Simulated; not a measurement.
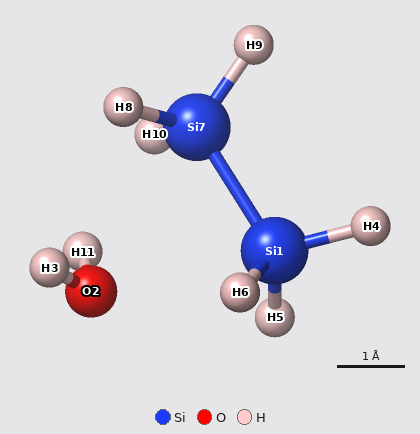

**Figure 1.** The starting structure (ball-and-stick view, seen at a tilt; atoms are numbered from 1 in the order of the input).

Geometry relaxation of Si2H8O

Si2H8O, computed with RKS PBE/6-31G*.

It belongs to a series of runs on one base structure; here: end point B relaxed. Figures and captions count atoms from 1; the log counts them from 0 in places.

### Input file
```yaml
crystal:
  periodic: [false, false, false]
  atoms:
    - { symbol: Si, position_ang: [0.407261, -0.240412, -0.467234] }
    - { symbol: O, position_ang: [-0.67077, -0.358132, 2.202521] }
    - { symbol: H, position_ang: [-1.170205, -1.182905, 2.385658] }
    - { symbol: H, position_ang: [1.033739, -0.193059, -1.841194] }
    - { symbol: H, position_ang: [0.586002, 1.121805, 0.13488] }
    - { symbol: H, position_ang: [-1.05154, -0.535628, -0.663346] }
    - { symbol: Si, position_ang: [1.417249, -1.838639, 0.767597] }
    - { symbol: H, position_ang: [0.475526, -2.93032, 1.196949] }
    - { symbol: H, position_ang: [2.544999, -2.521695, 0.039149] }
    - { symbol: H, position_ang: [2.040931, -1.278128, 2.022877] }
    - { symbol: H, position_ang: [0.174408, -0.491787, 2.703743] }
basis:
  gaussian: { orbitals: "6-31G*" }
hamiltonian:
  xc: pbe
relax:
  f_tol: 0.03
  max_steps: 50
```

Command:
```bash
dft run input.yaml --threads 1 --pin off --max-ram 2048MiB --backend cpu --events-out ev --progress --plain --runs-dir out
```

### What the program printed
```
The last accepted step is kept in [file] (removed where the run ends without a failure and the disk answers)
Engine: dft, x86_64-unknown-linux-gnu
Functional definition: PBE
  parameter kappa = 0.804
  parameter beta = 0.06672455060314922
  exchange = pbe_x(kappa = kappa, mu = beta*pi^2/3)
  correlation = pbe_c(beta = beta)
915 factors; their error is unknown
mean field evaluation 1: about -17915.3477 eV, gradient 4.9e1 eV
mean field evaluation 2: about -17899.0178 eV, gradient 1.0e2 eV
mean field evaluation 4: about -17919.9088 eV, gradient 3.2e0 eV
mean field evaluation 8: about -17919.9465 eV, gradient 4.0e-2 eV
mean field evaluation 16: about -17919.8714 eV, gradient 1.8e-5 eV
mean field -17919.87137539 eV, -658.5431265205 hartree, gradient 1.8e-5 eV, S^2 0.000000; 0 other end points of the search recorded, 0 dependent functions left out
the calculation of the forces begins
reference -17919.87141327 eV, -658.5431279124 hartree; 22, 22 occupied and 47, 47 virtual orbitals, 915 factors
relax step   1: F+E_penalty+E_count = -17919.87137539 eV  Δ(F+E_penalty+E_count) = +0.000e0 eV  max|allowed force component| = 8.809e-1 eV/Å  Δτ_max = 0.0000 Å  (24 SCF iters, accepted)
these checks for a lower state are left out or cut short: starts, cluster_reference, orbital_swaps, neighbouring_geometries, increment
915 factors; their error is unknown
mean field -17919.94579099 eV, -658.5458612433 hartree, gradient 1.3e-5 eV, S^2 0.000000; 0 other end points of the search recorded, 0 dependent functions left out
the calculation of the forces begins
reference -17919.94582939 eV, -658.5458626547 hartree; 22, 22 occupied and 47, 47 virtual orbitals, 915 factors
relax step   2: F+E_penalty+E_count = -17919.94579099 eV  Δ(F+E_penalty+E_count) = -7.442e-2 eV  max|allowed force component| = 6.638e-1 eV/Å  Δτ_max = 0.1950 Å  (25 SCF iters, accepted)
these checks for a lower state are left out or cut short: starts, cluster_reference, orbital_swaps, neighbouring_geometries, increment
915 factors; their error is unknown
mean field -17919.88045194 eV, -658.5434600776 hartree, gradient 2.6e-5 eV, S^2 0.000000; 0 other end points of the search recorded, 0 dependent functions left out
the calculation of the forces begins
reference -17919.88049042 eV, -658.5434614917 hartree; 22, 22 occupied and 47, 47 virtual orbitals, 915 factors
relax step   3: F+E_penalty+E_count = -17919.88045194 eV  Δ(F+E_penalty+E_count) = +6.534e-2 eV  max|allowed force component| = 5.631e-1 eV/Å  Δτ_max = 0.1831 Å  (26 SCF iters, rejected (line search))
these checks for a lower state are left out or cut short: starts, cluster_reference, orbital_swaps, neighbouring_geometries, increment
915 factors; their error is unknown
mean field evaluation 32: about -17920.0373 eV, gradient 2.1e-2 eV
mean field -17919.95997593 eV, -658.5463825301 hartree, gradient 5.5e-5 eV, S^2 0.000000; 0 other end points of the search recorded, 0 dependent functions left out
the calculation of the forces begins
reference -17919.96001448 eV, -658.5463839470 hartree; 22, 22 occupied and 47, 47 virtual orbitals, 915 factors
relax step   4: F+E_penalty+E_count = -17919.95997593 eV  Δ(F+E_penalty+E_count) = -1.418e-2 eV  max|allowed force component| = 4.433e-1 eV/Å  Δτ_max = 0.0889 Å  (23 SCF iters, accepted)
these checks for a lower state are left out or cut short: starts, cluster_reference, orbital_swaps, neighbouring_geometries, increment
915 factors; their error is unknown
mean field -17919.96321972 eV, -658.5465017375 hartree, gradient 1.4e-5 eV, S^2 0.000000; 0 other end points of the search recorded, 0 dependent functions left out
the calculation of the forces begins
reference -17919.96325842 eV, -658.5465031596 hartree; 22, 22 occupied and 47, 47 virtual orbitals, 915 factors
relax step   5: F+E_penalty+E_count = -17919.96321972 eV  Δ(F+E_penalty+E_count) = -3.244e-3 eV  max|allowed force component| = 2.610e-1 eV/Å  Δτ_max = 0.1000 Å  (26 SCF iters, accepted)
these checks for a lower state are left out or cut short: starts, cluster_reference, orbital_swaps, neighbouring_geometries, increment
915 factors; their error is unknown
mean field -17919.96733346 eV, -658.5466529144 hartree, gradient 6.5e-5 eV, S^2 0.000000; 0 other end points of the search recorded, 0 dependent functions left out
the calculation of the forces begins
reference -17919.96737222 eV, -658.5466543389 hartree; 22, 22 occupied and 47, 47 virtual orbitals, 915 factors
relax step   6: F+E_penalty+E_count = -17919.96733346 eV  Δ(F+E_penalty+E_count) = -4.114e-3 eV  max|allowed force component| = 2.383e-2 eV/Å  Δτ_max = 0.0475 Å  (24 SCF iters, accepted)
these checks for a lower state are left out or cut short: starts, cluster_reference, orbital_swaps, neighbouring_geometries, increment
915 factors; their error is unknown
mean field -17919.96742644 eV, -658.5466563314 hartree, gradient 6.1e-5 eV, S^2 0.000000; 0 other end points of the search recorded, 0 dependent functions left out
the calculation of the forces begins
reference -17919.96746521 eV, -658.5466577564 hartree; 22, 22 occupied and 47, 47 virtual orbitals, 915 factors
relax step   7: F+E_penalty+E_count = -17919.96742644 eV  Δ(F+E_penalty+E_count) = -9.298e-5 eV  max|allowed force component| = 9.388e-2 eV/Å  Δτ_max = 0.0421 Å  (23 SCF iters, accepted)
these checks for a lower state are left out or cut short: starts, cluster_reference, orbital_swaps, neighbouring_geometries, increment
915 factors; their error is unknown
mean field -17919.96766744 eV, -658.5466651881 hartree, gradient 5.9e-5 eV, S^2 0.000000; 0 other end points of the search recorded, 0 dependent functions left out
the calculation of the forces begins
reference -17919.96770622 eV, -658.5466666132 hartree; 22, 22 occupied and 47, 47 virtual orbitals, 915 factors
relax step   8: F+E_penalty+E_count = -17919.96766744 eV  Δ(F+E_penalty+E_count) = -2.410e-4 eV  max|allowed force component| = 2.164e-3 eV/Å  Δτ_max = 0.0127 Å  (24 SCF iters, accepted)
915 factors; their error is unknown
mean field evaluation 64: about -17920.0411 eV, gradient 7.3e-1 eV
```

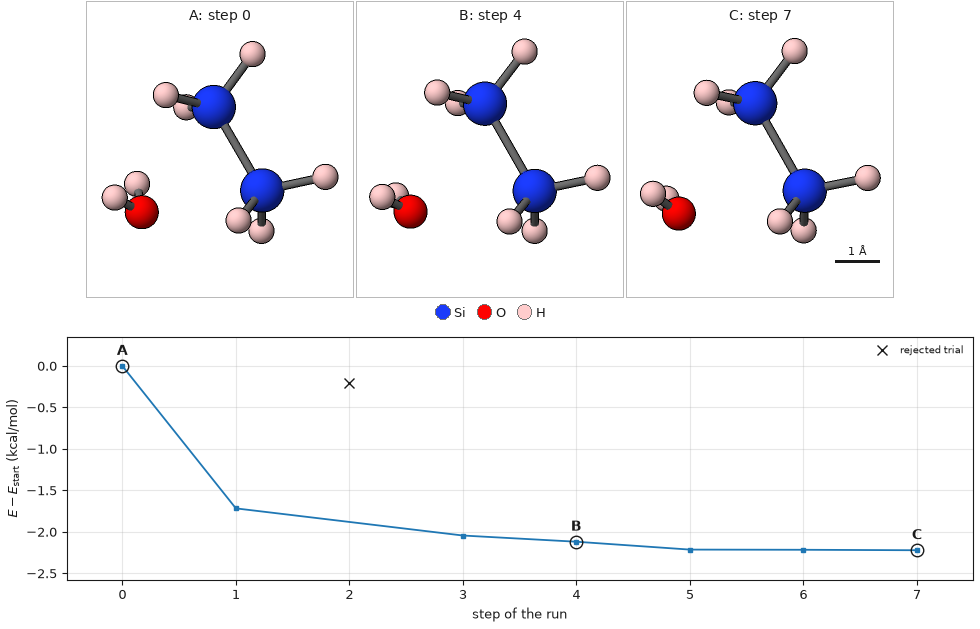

**Figure 2.** Frames of the relaxation (ball-and-stick view, seen at a tilt) above the curves, on which the letters mark them (the first geometry is step 0 here and step 1 in the log).

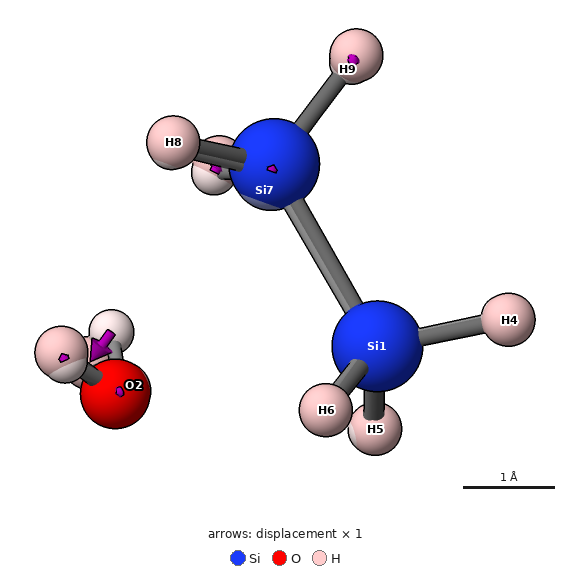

**Figure 3.** Start (faint) and end (solid) with the displacements as pink arrows, at true length (ball-and-stick view, seen at a tilt). The two geometries are laid on each other by the best rigid fit. The energy falls by 2.22 kcal/mol in 7 geometry steps. The largest force component goes from 0.88 to 0.0022 eV/Å. The line search rejected the trial step at point 2 (counted from 0) and went back. The atom that moves furthest after the best rigid fit is H11 (0.43 Å). By element the largest moves are H 0.43 Å, Si 0.09 Å, O 0.08 Å. Among the contacts that change: Si1–Si7 2.258 → 2.351 Å, O2–H11 0.992 → 0.978 Å, Si7–H10 1.510 → 1.504 Å. (Atoms are counted from 1 in the order of the input.)

```
mean field -17919.96766744 eV, -658.5466651881 hartree, gradient 5.9e-5 eV, S^2 0.000000; 1 other end points of the search recorded, 0 dependent functions left out
the calculation of the forces begins
reference -17919.96770622 eV, -658.5466666132 hartree; 22, 22 occupied and 47, 47 virtual orbitals, 915 factors
Total energy: -17919.96770622 eV, -658.5466666132 hartree
Atom 0 at     0.424377    -0.219601    -0.517807 Å, force     0.000288    -0.000887    -0.001299 eV/Å
Atom 1 at    -0.743971    -0.375735     2.239258 Å, force     0.000271     0.000162    -0.000097 eV/Å
Atom 2 at    -1.124183    -1.256523     2.428529 Å, force    -0.000412    -0.000765     0.001760 eV/Å
Atom 3 at     1.021999    -0.170543    -1.900539 Å, force     0.000621     0.000262     0.000790 eV/Å
Atom 4 at     0.621871     1.132418     0.097403 Å, force    -0.000515     0.000620     0.000636 eV/Å
Atom 5 at    -1.039020    -0.499185    -0.679283 Å, force     0.000417     0.000008    -0.000949 eV/Å
Atom 6 at     1.484405    -1.898038     0.741828 Å, force    -0.002164     0.001070     0.001394 eV/Å
Atom 7 at     0.518381    -2.963998     1.182760 Å, force     0.000836     0.001022     0.000161 eV/Å
Atom 8 at     2.565501    -2.598591    -0.037256 Å, force     0.000579    -0.001195    -0.000991 eV/Å
Atom 9 at     2.140430    -1.345830     1.978025 Å, force     0.000279    -0.000373    -0.000984 eV/Å
Atom 10 at    -0.082191    -0.253271     2.948682 Å, force    -0.000199     0.000076    -0.000420 eV/Å
Dipole moment:    -0.075363    -0.153461     0.450123 e Å
```

### Trajectory as extended XYZ (Å, eV, eV/Å), 8 frames, from step=1 to step=8
```
11
Properties=species:S:1:pos:R:3:forces:R:3 step=1 energy=-17919.87137
Si    0.4073   -0.2404   -0.4672   -0.5145   0.8219  -0.6743
O    -0.6708   -0.3581    2.2025    0.3756  -0.1996   0.3536
H    -1.1702   -1.1829    2.3857    0.0501   0.1157  -0.0261
H     1.0337   -0.1931   -1.8412   -0.0240  -0.0019   0.0254
H     0.5860    1.1218    0.1349   -0.0054  -0.0262  -0.0272
H    -1.0515   -0.5356   -0.6633    0.0414   0.0209  -0.0048
Si    1.4172   -1.8386    0.7676    0.6195  -0.8809   0.4830
H     0.4755   -2.9303    1.1969    0.0006  -0.0010   0.0026
H     2.5450   -2.5217    0.0391   -0.0005  -0.0043   0.0053
H     2.0409   -1.2781    2.0229   -0.0017  -0.0140   0.0019
H     0.1744   -0.4918    2.7037   -0.5411   0.1693  -0.1395
11
Properties=species:S:1:pos:R:3:forces:R:3 step=2 energy=-17919.94579
Si    0.4024   -0.2228   -0.5031   -0.0484   0.1475  -0.1632
O    -0.6873   -0.3548    2.2274    0.5750  -0.0865   0.5417
H    -1.1734   -1.1874    2.4002    0.0252   0.0379  -0.0063
H     1.0275   -0.1787   -1.8749   -0.0302   0.0174  -0.0119
H     0.5839    1.1340    0.1068    0.0011  -0.0169  -0.0081
H    -1.0555   -0.5181   -0.6898    0.0069   0.0062   0.0075
Si    1.4557   -1.8806    0.7485    0.1260  -0.1263   0.2285
H     0.5007   -2.9590    1.1827    0.0067  -0.0151  -0.0260
H     2.5826   -2.5609    0.0205   -0.0054  -0.0124  -0.0357
H     2.0656   -1.3128    2.0078    0.0068  -0.0292  -0.0452
H     0.0852   -0.4078    2.8555   -0.6638   0.0773  -0.4814
11
Properties=species:S:1:pos:R:3:forces:R:3 step=3 energy=-17919.88045 accepted=F
Si    0.4392   -0.2419   -0.5285   -0.1683   0.0945   0.1988
O    -0.7220   -0.3675    2.2332   -0.0905   0.0397  -0.2100
H    -1.1482   -1.2141    2.4646   -0.0222  -0.0735   0.0808
H     1.0215   -0.1800   -1.9172    0.0156  -0.0383   0.0410
H     0.5935    1.1054    0.1080    0.1079   0.0548  -0.0526
H    -1.0328   -0.4910   -0.6425   -0.0273  -0.0674  -0.1152
Si    1.4440   -1.8968    0.8064    0.2106   0.0323  -0.5631
H     0.5041   -3.0584    1.0296    0.0200   0.2364   0.3990
H     2.5509   -2.5467    0.0326    0.1765  -0.0463  -0.0711
H     2.1539   -1.2970    2.0003   -0.3246  -0.2289   0.0906
H    -0.0165   -0.2608    2.8951    0.1023  -0.0032   0.2019
11
Properties=species:S:1:pos:R:3:forces:R:3 step=4 energy=-17919.95998
Si    0.4144   -0.2233   -0.5197   -0.0253   0.0560  -0.0403
O    -0.7142   -0.3551    2.2491    0.3940  -0.0274   0.3608
H    -1.1721   -1.2014    2.4286    0.0242   0.0232   0.0021
H     1.0221   -0.1735   -1.8984   -0.0044  -0.0046   0.0028
H     0.5980    1.1314    0.0934    0.0071  -0.0021  -0.0037
H    -1.0466   -0.5113   -0.6914    0.0020  -0.0023   0.0041
Si    1.4683   -1.8897    0.7495    0.0579  -0.0314   0.0584
H     0.5115   -2.9753    1.1607    0.0018   0.0105   0.0095
H     2.5858   -2.5668    0.0037    0.0062  -0.0083  -0.0214
H     2.0892   -1.3298    2.0047   -0.0201  -0.0251  -0.0284
H     0.0312   -0.3541    2.9013   -0.4433   0.0115  -0.3441
11
Properties=species:S:1:pos:R:3:forces:R:3 step=5 energy=-17919.96322
Si    0.4216   -0.2164   -0.5182    0.0156  -0.0344  -0.0290
O    -0.6923   -0.3907    2.2139    0.0654  -0.0672   0.2610
H    -1.1801   -1.2087    2.4379   -0.0578  -0.0078  -0.1059
H     1.0093   -0.1870   -1.9058   -0.0001   0.0099  -0.0021
H     0.6217    1.1448    0.0747    0.0006   0.0023   0.0132
H    -1.0425   -0.4981   -0.6697   -0.0078   0.0072   0.0021
Si    1.4796   -1.8880    0.7506    0.0025  -0.0042  -0.0168
H     0.5220   -2.9681    1.1707   -0.0088  -0.0068   0.0000
H     2.5769   -2.5728   -0.0203    0.0101  -0.0050  -0.0054
H     2.1206   -1.3413    1.9961    0.0107   0.0088   0.0100
H    -0.0493   -0.3227    2.9517   -0.0304   0.0973  -0.1271
11
Properties=species:S:1:pos:R:3:forces:R:3 step=6 energy=-17919.96733
Si    0.4250   -0.2205   -0.5200   -0.0005  -0.0036   0.0052
O    -0.7284   -0.3751    2.2369   -0.0088  -0.0173   0.0238
H    -1.1564   -1.2330    2.4307    0.0041   0.0074  -0.0158
H     1.0133   -0.1764   -1.9067    0.0025  -0.0003  -0.0006
H     0.6251    1.1341    0.0891    0.0006  -0.0017  -0.0003
H    -1.0397   -0.5004   -0.6709    0.0003   0.0018  -0.0035
Si    1.4869   -1.8961    0.7423   -0.0058   0.0035  -0.0020
H     0.5228   -2.9672    1.1735    0.0002  -0.0033  -0.0003
H     2.5767   -2.5890   -0.0318    0.0001  -0.0014  -0.0021
H     2.1333   -1.3449    1.9837    0.0040   0.0020   0.0008
H    -0.0710   -0.2806    2.9548    0.0034   0.0129  -0.0052
11
Properties=species:S:1:pos:R:3:forces:R:3 step=7 energy=-17919.96743
Si    0.4241   -0.2198   -0.5172   -0.0039   0.0011   0.0065
O    -0.7438   -0.3691    2.2420   -0.0443  -0.0886   0.0023
H    -1.1240   -1.2555    2.4158    0.0438   0.0939  -0.0060
H     1.0146   -0.1749   -1.9029    0.0031  -0.0016  -0.0012
H     0.6269    1.1336    0.0939   -0.0006  -0.0047  -0.0008
H    -1.0406   -0.4979   -0.6707    0.0025   0.0015  -0.0022
Si    1.4857   -1.8985    0.7419    0.0026   0.0074  -0.0037
H     0.5202   -2.9662    1.1795   -0.0020  -0.0021  -0.0023
H     2.5712   -2.5952   -0.0352   -0.0061  -0.0002   0.0026
H     2.1353   -1.3477    1.9817    0.0056   0.0021   0.0007
H    -0.0818   -0.2577    2.9530   -0.0007  -0.0088   0.0040
11
Properties=species:S:1:pos:R:3:forces:R:3 step=8 energy=-17919.96767
Si    0.4244   -0.2196   -0.5178    0.0003  -0.0009  -0.0013
O    -0.7440   -0.3757    2.2393    0.0003   0.0002  -0.0001
H    -1.1242   -1.2565    2.4285   -0.0004  -0.0008   0.0018
H     1.0220   -0.1705   -1.9005    0.0006   0.0003   0.0008
H     0.6219    1.1324    0.0974   -0.0005   0.0006   0.0006
H    -1.0390   -0.4992   -0.6793    0.0004   0.0000  -0.0009
Si    1.4844   -1.8980    0.7418   -0.0022   0.0011   0.0014
H     0.5184   -2.9640    1.1828    0.0008   0.0010   0.0002
H     2.5655   -2.5986   -0.0373    0.0006  -0.0012  -0.0010
H     2.1404   -1.3458    1.9780    0.0003  -0.0004  -0.0010
H    -0.0822   -0.2533    2.9487   -0.0002   0.0001  -0.0004
```

### Summary

- outcome: converged
- total energy: −17919.9677 eV
- mean-field energy: −17919.9677 eV
- largest force (length of the vector) at the end: 0.003 eV/Å
- hardware: 1 thread of Intel Xeon (Granite Rapids), 32 GiB of memory available, shared host
- wall time: 10 s
- peak memory: 0.13 GiB
